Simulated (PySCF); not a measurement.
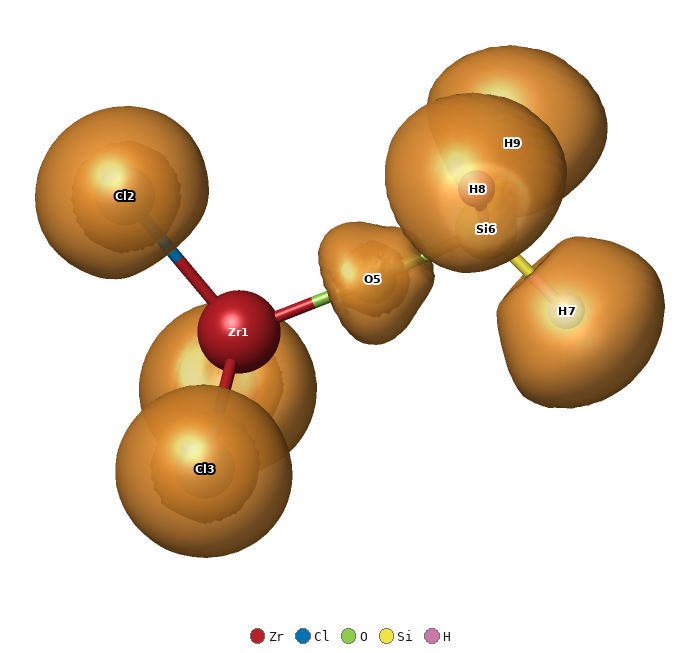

Figure. Cl3H3OSiZr. Isosurface of the ELF at 0.8 (orange), seen at an oblique angle. Core shells and regions of very low density are left out.

Geometry: PBE0-D3(BJ)/def2-SVP; core potentials replace the inner electrons of Zr.

Computed with wB97X-D/def2-SVPD, SCF density, gas phase, scalar-relativistic core potentials on the heavy atoms (PySCF).

```yaml
atoms:
  - { symbol: Zr, position_ang: [1.2255, 1.0780, -0.5297] }
  - { symbol: Cl, position_ang: [0.2364, 2.1849, -2.3334] }
  - { symbol: Cl, position_ang: [3.0728, -0.1736, -1.2478] }
  - { symbol: Cl, position_ang: [1.8614, 2.6056, 1.1247] }
  - { symbol: O, position_ang: [-0.0968, -0.0893, 0.1617] }
  - { symbol: Si, position_ang: [-1.2892, -1.1886, 0.6054] }
  - { symbol: H, position_ang: [-0.7495, -2.0680, 1.6788] }
  - { symbol: H, position_ang: [-1.6610, -1.9931, -0.5914] }
  - { symbol: H, position_ang: [-2.4668, -0.4253, 1.1061] }
```

**What do the ELF domains correspond to?**

The surface consists of three regions around hydrogen nuclei, three regions wrapped around Cl (the valence shell of each) and one region wrapped around O (its valence shell).

Values along some short contacts:
Si–O (1.68 Å): the ELF peaks at about 0.90 between the atoms, as expected for a shared but strongly polarised pair. Zr–O (1.89 Å): the ELF peaks at about 0.85 in the valence shell of O, 0.5 Å from its nucleus, and drops to about 0.20 between the two atoms.

Time and hardware: a run of the TDDFT wB97X-D/def2-SVPD calculation behind this (9 atoms in its input) took 3.7 min of wall time on one thread of Arm Neoverse V1, with a peak memory of 0.99 GiB. The host was shared with other jobs, which can slow a run.
